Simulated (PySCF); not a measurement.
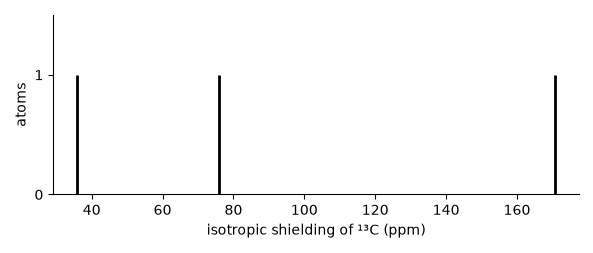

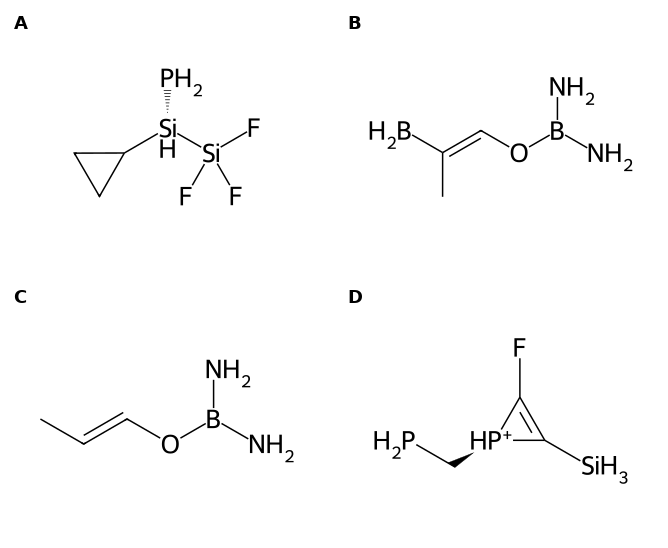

The sticks are computed shieldings of one of the molecules, for one fixed geometry (GFN2-xTB) with near-equal lines merged to their mean. Low shielding means a high chemical shift. Method: GIAO PBE0/pcSseg-1 NMR shielding, non-relativistic, gas phase (PySCF 2.14.0).

### Match the spectrum to a structure.

C, `C/C=C/OB(N)N`. Its 3 C atoms give lines at 35.9, 76.0, 170.7 ppm.

The geometry is semi-empirical. Around B, P, Si such bond lengths and angles can be off by a tenth of an ångström or more and by several degrees, and values that hang on the shape move with them.

Cost: 4 timed runs behind this (PBE0/pcSseg-1 NMR shielding; inputs of 15 to 18 atoms) needed 28 to 75 s of wall time each, on one thread of Arm Neoverse N1 or Arm Neoverse V2. The hosts were shared with other jobs.
